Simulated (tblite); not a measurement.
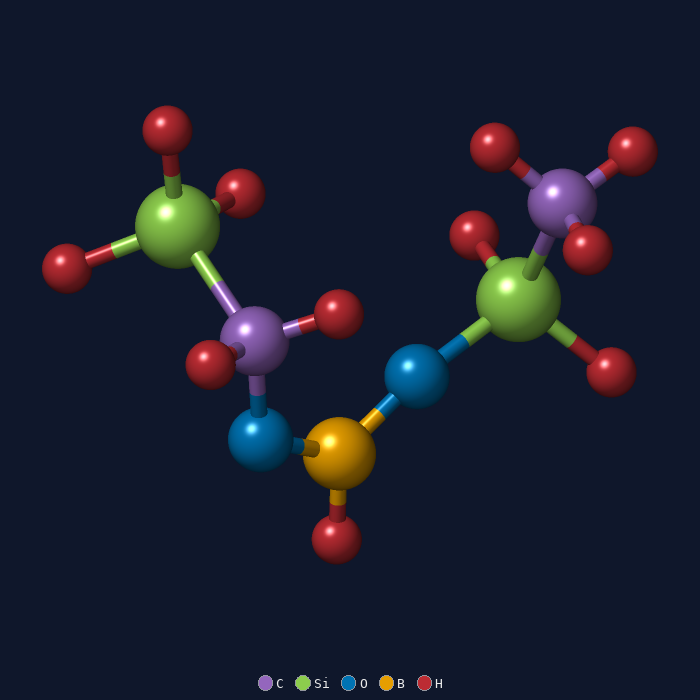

Simulated data, not a measurement (program: tblite).

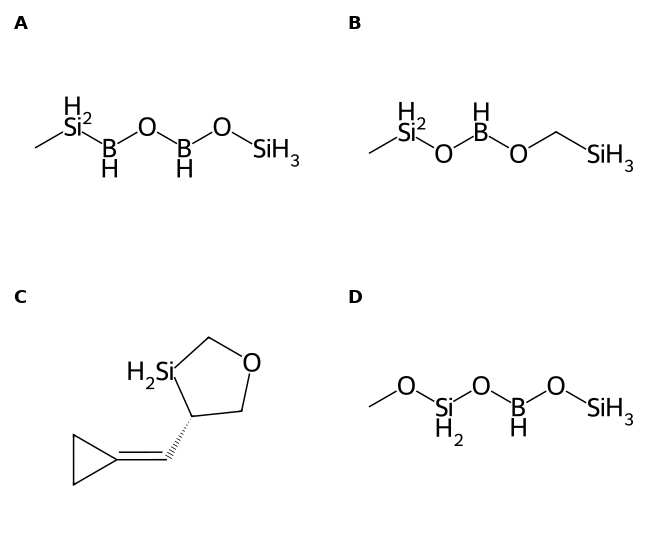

**The first picture shows one of the molecules drawn in the second. Which?**

B, `C[SiH2]OBOC[SiH3]`.

Run times: 4 timed runs behind this (inputs of 16 to 21 atoms) took 0.96 to 1.6 s of wall time each, on one thread of Arm Neoverse N1. The hosts were shared, so the times are rough.
